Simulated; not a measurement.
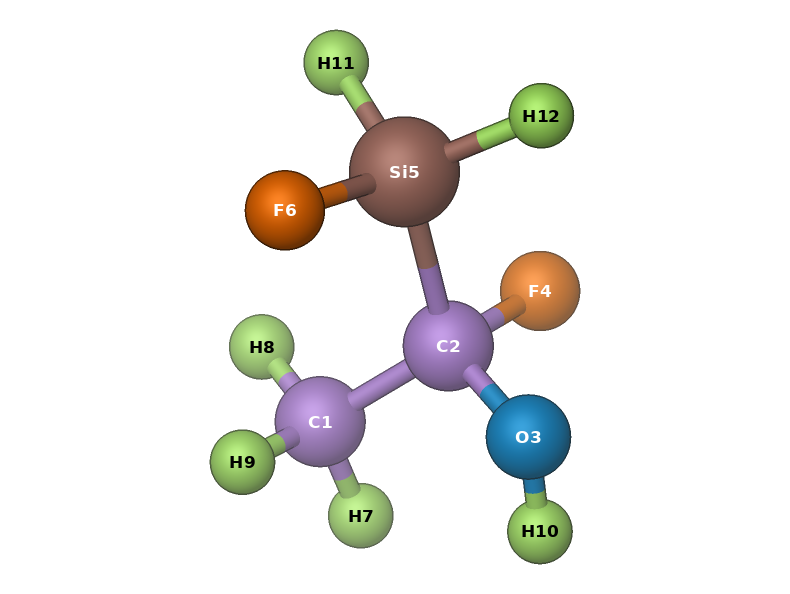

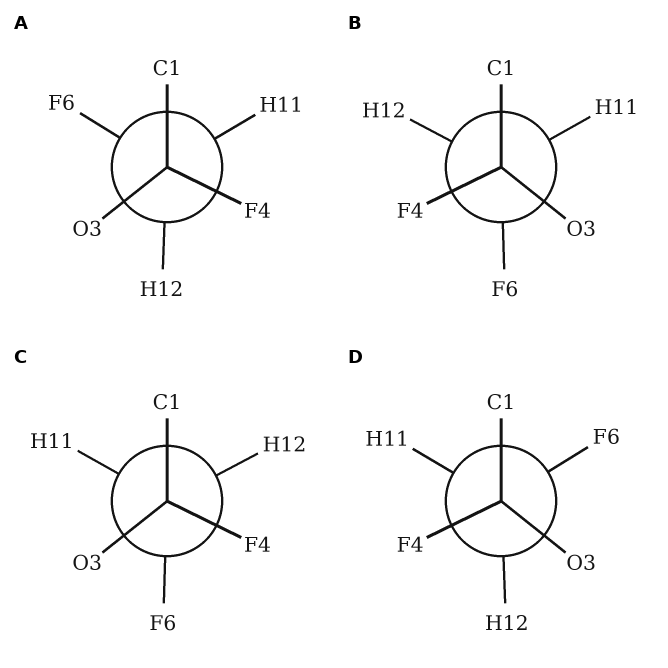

Distant atoms are faded towards the background colour. Bonds that would overlap in a projection are set slightly apart. Computed geometry: PBE-D4/def2-SVP optimisation. No frequency run is at hand to confirm it as a minimum.

### Which Newman projection shows the view along C2–Si5, with C2 in front?

D. The torsion angle F4–C2–Si5–F6 is 174°, antiperiplanar (anti).

The run behind this (12 atoms in its input) needed 18 s (wall time) on 4 threads of Arm Neoverse V2. The host was shared, so the time is rough. The program was a development build.
